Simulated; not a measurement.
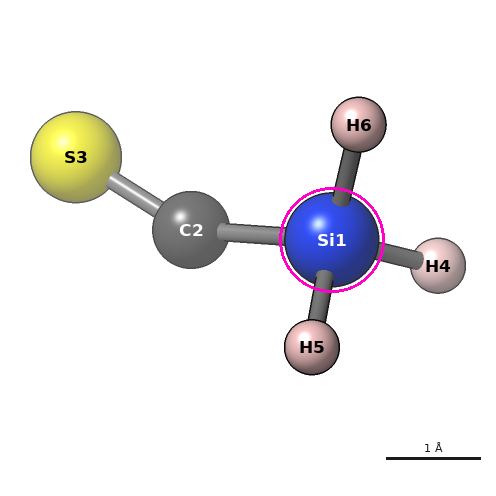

Orthographic view. Distant atoms are faded towards the background colour. The species is neutral and a spin doublet. Computed geometry: PBE0-D4/def2-TZVP optimisation. No frequency run is at hand to confirm it as a minimum.

> Which atoms are bonded to the circled atom?

The circled atom is Si1; it is bonded to C2, H4, H5, H6.

> Of Si1 and H4, which is nearer the viewer?

Si1; the bond to H4 points away from the viewer, so it looks shorter than its 1.48 Å.

> Which atom is farthest from the viewer?

S3, 1.3 Å behind the mean position.

The PBE0-D4/def2-TZVP run behind this (6 atoms in its input) took 35 s of wall time on 2 threads of Arm Neoverse V1. The host was shared with other jobs. The program was a development build.
